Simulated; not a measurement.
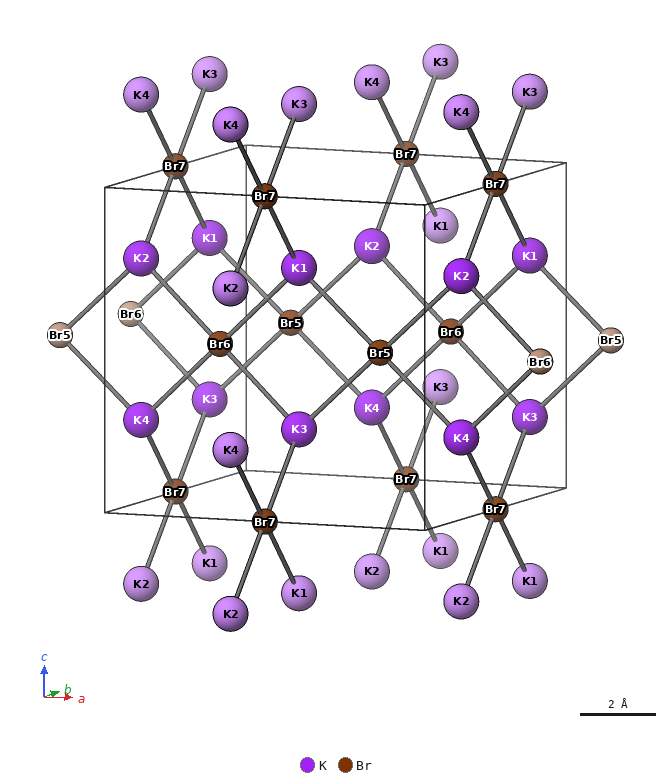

The structure as given in the input (ball-and-stick view of the cell 2 times as large as that of the calculation, set on its symmetry axes, seen slightly off an axis; neighbours outside the cell are drawn fainter; atoms are numbered from 1 in the order of the input). An atom can appear more than once, as a periodic image.

# Single-point calculation, with input and output: K4Br3

The run: single-point calculation of K4Br3 (Cmmm, 7 atoms in the cell). Method and program: DFT, PBE, plane waves, PAW, no spin polarisation.

The structure was made by a generator, so it may or may not be a known phase. Figures and captions count atoms from 1; the log counts them from 0 in places.

Log
```
Warning: basis.ecutwfc = 300 eV is below the records' recommended 420 eV, and the density's cutoff is lower with it unless basis.ecutrho_ratio is high enough to keep the records' density cutoff: compare with a run at a higher cutoff
Engine: dft, x86_64-unknown-linux-gnu
Pseudopotentials: kind: paw
Pseudopotential: K, paw, valence charge 9, recommended cutoff 420 eV (normal), K.paw
Pseudopotential: Br, paw, valence charge 7, recommended cutoff 420 eV (normal), Br.paw
Functional definition: PBE
  parameter kappa = 0.804
  parameter beta = 0.06672455060314922
  exchange = pbe_x(kappa = kappa, mu = beta*pi^2/3)
  correlation = pbe_c(beta = beta)
Crystal: 7 atoms, lattice volume = 401.742 Å³
Basis set: ecut = 300 eV, 4737 PW (Γ), exchange–correlation on 80×80×100 points (8 copies of the dense FFT grid, shifted against one another)
Bands: 36, of which v1, the nominal top of the filled ones, is band 29 counted from 1 (28 counted from 0)
Symmetry: 8 space group operations
Space group: Cmmm (ITA 65), of the structure as read, at distance tolerance 7.4e-5 Å
k-points: 14 of 48
Non-local potential: K, projectors of the file, l = 0: 3, l = 1: 2, l = 2: 2
Non-local potential: Br, projectors of the file, l = 0: 2, l = 1: 2, l = 2: 2
PAW form: soft (Blöchl's): semilocal exchange-correlation on the pseudo side does not see the compensation charge
PAW one-centre angular grid: K, 110 points (default); XC on 64 Gauss nodes
PAW one-centre angular grid: Br, 110 points (default); XC on 64 Gauss nodes
Initial density: superposition of atomic densities (neutral atoms: chi_scale 0, normalization atom), corrected by the library's trained network
Initial wavefunctions: pseudopotential atomic-orbital guess
Functional: x = pbe(κ = 0.804, μ = 0.2195149727645171), c = pbe(β = 0.06672455060314922)
SCF iter   1: F=—  HF=-14509.916407 eV  |F-HF|=—  |Δ(HF+E_count)|=         —  Δρ=2.67e-3  dr2=2.11e-1  ethr=1.77e-3  ⟨swp⟩=9.8  Hψ=2725  notcnv=0
preconditioner: auto → LDOS  [insulator: Δε(μ)=0.161 eV  Ē_g=5.749 eV  σ=0.100 eV  W_gap=0.59  n_scr=48 (ndim 8)  ℏωp=8.1 eV  f_vac=0.313  D(μ)=1.93/eV (n_scr^D=2)  ε∞_Penn≈3.0  β→1.0]
SCF iter   2: F=—  HF=-14509.852813 eV  |F-HF|=—  |Δ(HF+E_count)|=   6.36e-2  Δρ=2.37e-3  dr2=3.95e-2  ethr=3.70e-4  ⟨swp⟩=2.9  Hψ=1043  notcnv=0  defer=35
SCF iter   3: F=—  HF=-14509.858126 eV  |F-HF|=—  |Δ(HF+E_count)|=   5.31e-3  Δρ=1.33e-3  dr2=1.59e-2  ethr=6.94e-5  ⟨swp⟩=2.0  Hψ=862  notcnv=0  defer=21
automatic band count: iteration 3 solves 35 bands in place of 36: the levels show a gap, and the empty bands left out lie too high to hold charge; the band table lists the bands solved (type scf.n_extra_bands for more)
SCF iter   4: F=—  HF=-14509.857161 eV  |F-HF|=—  |Δ(HF+E_count)|=   9.65e-4  Δρ=4.23e-4  dr2=2.96e-3  ethr=2.79e-5  ⟨swp⟩=2.0  Hψ=827  notcnv=0  defer=21
SCF iter   5: F=—  HF=-14509.857374 eV  |F-HF|=—  |Δ(HF+E_count)|=   2.13e-4  Δρ=2.61e-4  dr2=5.08e-4  ethr=5.19e-6  ⟨swp⟩=2.0  Hψ=602  notcnv=0  defer=21
SCF iter   6: F=—  HF=-14509.857376 eV  |F-HF|=—  |Δ(HF+E_count)|=   2.39e-6  Δρ=6.03e-5  dr2=3.33e-5  ethr=8.91e-7  ⟨swp⟩=2.0  Hψ=778  notcnv=0  defer=21
SCF iter   7: F=—  HF=-14509.856896 eV  |F-HF|=—  |Δ(HF+E_count)|=   4.80e-4  Δρ=2.49e-5  dr2=5.04e-6  ethr=5.84e-8  ⟨swp⟩=2.0  Hψ=822  notcnv=0  defer=21
SCF iter   8: F=—  HF=-14509.856900 eV  |F-HF|=—  |Δ(HF+E_count)|=   3.60e-6  Δρ=7.78e-6  dr2=6.47e-7  ethr=8.84e-9  ⟨swp⟩=2.9  Hψ=950  notcnv=0  defer=21
SCF iter   9: F=-14509.856901 eV  HF=-14509.856900 eV  |F-HF|=6.70e-8  |Δ(HF+E_count)|=   5.01e-7  Δρ=2.33e-6  dr2=6.88e-8  ethr=1.75e-10  ⟨swp⟩=9.9  Hψ=2394  notcnv=0
SCF 1 converged in 9 iterations: F = -14509.856901 eV  dr2 = 6.88e-8
  greatest PAW one-centre occupation: 0.988 electrons in one spin orbital (limit 2), on the K atom at site 3 (counted from 0), in its partial waves of l = 0
SCF converged after 9 iterations
Free energy (F): -14509.856901 eV
Harris-Foulkes:  -14509.856900 eV  (|F-HF|=6.70e-8)
Internal energy: -14509.847439 eV  (E = F + TS)
E sigma→0 (E₀):  -14509.852170 eV
Entropy (-TS):   -0.009462 eV (-1.352 meV/atom)
Fermi energy:    2.484409 eV
--- Per-component energies (eV) ---
  E_band       = -665.199280
  E_kinetic    = 1414.394770
  E_local      = -4166.532656  (includes V_loc(G=0)·N_el)
  E_nonlocal   = 261.645476
  E_hartree    = 1472.404425
  E_xc         = -1333.609813
  E_vxc        = -969.348213  (∫ρ·V_xc dr)
  E_paw        = -9867.129095  (= ΣΔE_a)
  E_vpaw       = -150.167479  (= ΣTr[D̂ρ^β])
  E_aug_tail   = -0.000069  (compensation charges beyond the density's cutoff)
  E_ewald      = -2291.020477
  E_smearing   = -0.009462  (= −TS)
  E_closure    = 0.000000  (closes the sum)
  Σ components = -14509.856901   (vs F -14509.856901, Δ=0.00e0)
--- Forces (eV/Å), atoms counted from 1 ---
  atom   1  K      0.00000000     0.00222414    -0.00731764
  atom   2  K      0.00000000    -0.00222414    -0.00731764
  atom   3  K      0.00000000     0.00222414     0.00731764
  atom   4  K      0.00000000    -0.00222414     0.00731764
  atom   5  Br     0.00000000     0.00000000     0.00000000
  atom   6  Br     0.00000000    -0.00000000     0.00000000
  atom   7  Br    -0.00000000     0.00000000     0.00000000
  max |Σ_I F_I| component: 1.73e-18 eV/Å
--- Stress (GPa, compression-positive) ---
       -0.017649      -0.000000      -0.000000
       -0.000000       0.020946      -0.000000
       -0.000000      -0.000000       0.008331
  P = ⅓ Tr σ = 0.0039 GPa (0.039 kbar)
--- Band table (eV; the first three rows and the last of 14) ---
  k-point 0: bands = ["-29.7617", "-29.7592", "-29.7583", "-29.7559", "-13.8405", "-13.7242", "-13.5886", "-13.2915", "-13.2875", "-13.2650", "-13.2639", "-13.2505", "-13.2360", "-13.2233", "-13.2028", "-13.1885", "-13.1516", "-12.8892", "-12.8083", "-2.1157", "-2.0701", "-1.7818", "-1.7309", "-1.7072", "-1.6365", "-1.6077", "-1.4500", "-1.2258", "1.7208", "3.9451", "4.2040", "4.3261", "4.5577", "4.8488", "4.9967"]
  k-point 1: bands = ["-29.7609", "-29.7592", "-29.7584", "-29.7567", "-13.7890", "-13.7230", "-13.6625", "-13.2885", "-13.2812", "-13.2719", "-13.2679", "-13.2677", "-13.2390", "-13.2342", "-13.2255", "-13.2067", "-13.0067", "-12.8876", "-12.8624", "-2.0483", "-2.0035", "-1.8499", "-1.8239", "-1.7075", "-1.6170", "-1.5967", "-1.4831", "-1.2264", "2.0096", "3.1751", "4.3854", "4.5538", "4.7590", "4.7890", "5.0887"]
  k-point 2: bands = ["-29.7614", "-29.7595", "-29.7580", "-29.7563", "-13.8270", "-13.7230", "-13.6124", "-13.2914", "-13.2848", "-13.2679", "-13.2667", "-13.2593", "-13.2495", "-13.2299", "-13.2009", "-13.1902", "-13.0961", "-12.8943", "-12.8203", "-2.0757", "-2.0234", "-1.7978", "-1.7565", "-1.7223", "-1.6784", "-1.6009", "-1.4616", "-1.2963", "2.0285", "3.8551", "4.1994", "4.2047", "4.6664", "4.9649", "5.0203"]
  k-point 13: bands = ["-29.7599", "-29.7594", "-29.7582", "-29.7577", "-13.7434", "-13.7358", "-13.7041", "-13.2991", "-13.2857", "-13.2709", "-13.2684", "-13.2586", "-13.2319", "-13.2265", "-13.2231", "-13.2195", "-12.9376", "-12.9130", "-12.8949", "-2.1480", "-2.0272", "-1.8233", "-1.7768", "-1.7609", "-1.7036", "-1.5598", "-1.5385", "-1.1697", "2.8706", "3.8969", "4.0678", "4.4399", "4.7075", "4.8149", "4.9202"]
```

This output came from the following input.

Input
```yaml
crystal:
  lattice:
    - [4.6961426663, -4.8361951274, 0.0]
    - [4.6961426663, 4.8361951274, 0.0]
    - [0.0, 0.0, 8.8444803533]
  atoms:
    - { symbol: K, position: [0.2576309758, 0.7423690242, 0.7480782067] }
    - { symbol: K, position: [0.7423690242, 0.2576309758, 0.7480782067] }
    - { symbol: K, position: [0.2576309758, 0.7423690242, 0.2519217933] }
    - { symbol: K, position: [0.7423690242, 0.2576309758, 0.2519217933] }
    - { symbol: Br, position: [0.5, 0.0, 0.5] }
    - { symbol: Br, position: [0.0, 0.5, 0.5] }
    - { symbol: Br, position: [0.5, 0.5, 0.0] }
basis:
  ecutwfc: "300 eV"
kpoints:
  mp_grid: { grid: [4, 4, 3] }
hamiltonian:
  xc: pbe
scf:
  occupations: { method: gaussian, width: 0.1 }
output:
  forces: true
  eigenvalues: true
  stress: true
```

Launch command:
```bash
dft run input.yaml --threads 1 --pin off --max-ram 2560MiB --backend cpu --events-out ev --progress --plain --runs-dir out
```

Results in brief

```tsv
quantity	value
outcome	converged
space group (tolerance 0.01 Å)	Cmmm (65)
electrons treated	57
free energy	−14509.8569 eV
Fermi energy	2.484 eV
gap on the k-point mesh	none (metallic)
pressure	0.00 GPa
largest force (length of the vector)	0.008 eV/Å
hardware	1 thread of Intel Xeon (Sapphire Rapids), 16 GiB of memory available, shared host
wall time	5.1 s
peak memory	0.47 GiB
```

Remarks

Settings chosen away from the usual ones: kpoints.mp_grid.grid set to [4, 4, 3] (from [6, 6, 4]); basis.ecutwfc set to 300 eV (from 420). These settings are looser than, or depart from, a standard set-up, so the numbers are not reference values for this system. The program warns: the cutoff is below the recommended one. The cell holds an odd number of electrons but the run has no spin polarisation, so a band is left half filled.
